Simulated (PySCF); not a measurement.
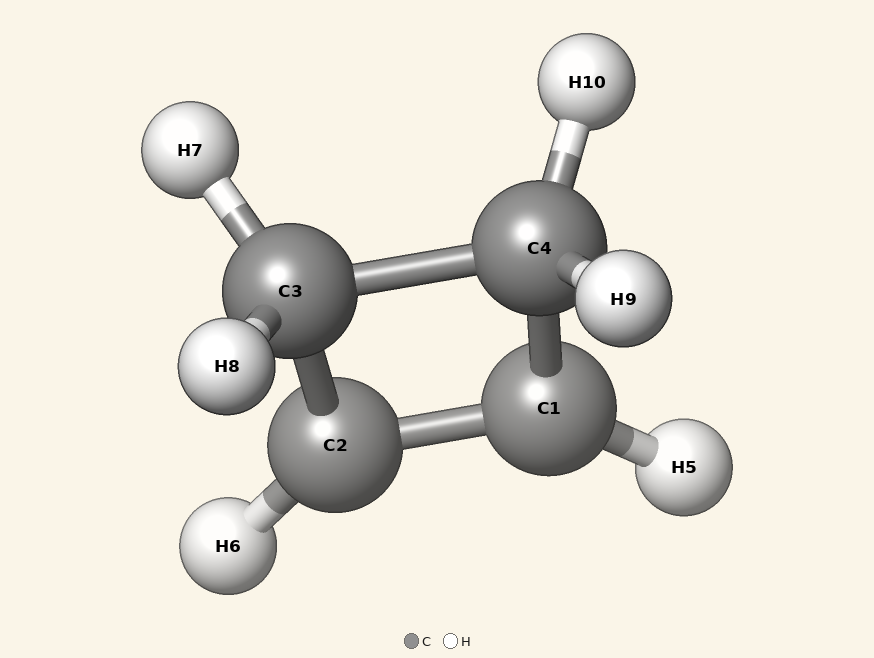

Computed geometry: GFN2-xTB optimisation. No frequency run is at hand to confirm it as a minimum. Properties computed with delta-SCF UKS SCAN, pcX-2 on the ionised atom, pcseg-1 elsewhere, spin-free X2C (PySCF 2.14.0).

Give the core-electron binding energies (to vacuum) of C1 1s, C3 1s.

```json
{"atom": "C1", "level": "1s", "binding energy (eV)": "290.2"}
{"atom": "C3", "level": "1s", "binding energy (eV)": "290.6"}
```

The PySCF run behind this (10 atoms in its input) needed 11 s on one thread (processor not recorded).
